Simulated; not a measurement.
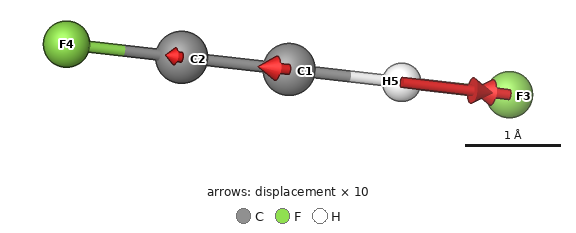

This is a relaxation of C₂HF₂ (charge −1). The starting structure is drawn; red arrows show the displacements, magnified 10 times. The two geometries are superimposed by the best rigid fit.

The picture is a ball-and-stick view, seen at a tilt.



These are results of RKS PBE0-D4/def2-TZVPD, not measurements. (force threshold 0.005 eV/Å; at most 200 steps)

**What did the optimiser do to the structure, and how much energy did it gain?**

After 8 accepted moves (10 points after the start) the energy has fallen by 0.063 eV. Largest force component: 1.5 eV/Å at the start, 0.0025 eV/Å at the end. The line search rejected the trial steps at points 5, 8 of the run, counted from 0. H5 moves most after the best rigid fit: 0.11 Å. By element the largest moves are H 0.11 Å, F 0.04 Å, C 0.04 Å. Among the contacts that change: F3–H5 1.241 → 1.091 Å, C1–H5 1.297 → 1.440 Å, C1–C2 1.237 → 1.220 Å, C2–F4 1.326 → 1.311 Å. The run took 20 s on 2 threads of Intel Xeon 6975P-C (shared host).
